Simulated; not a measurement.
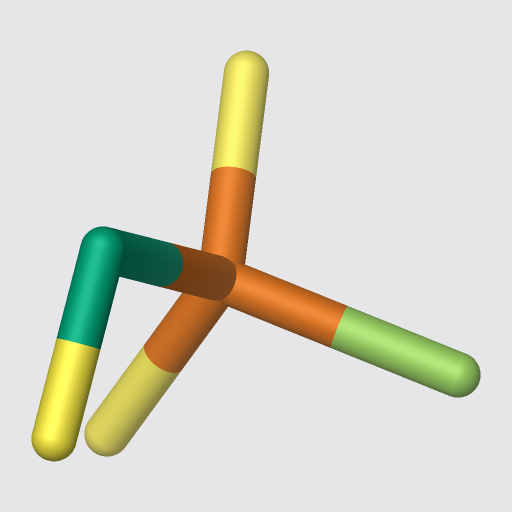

Stick drawing of a structure. Colours: fluorine green, tin orange, selenium teal, hydrogen yellow.

The computed structure is the end point of a PBE0-D4/def2-TZVP optimisation. No frequency run is at hand to confirm it as a minimum.

Identify the structure.

The molecule is FH₃SeSn. SMILES: `[F][SnH2][SeH]`. This geometry has C1 symmetry. Coordination: 1 Sn tetrahedral; 1 Se bent.

Time and hardware: the PBE0-D4/def2-TZVP relaxation behind this (6 atoms in its input) took 19 s of wall time on 4 threads (processor not recorded). The program was a development build.
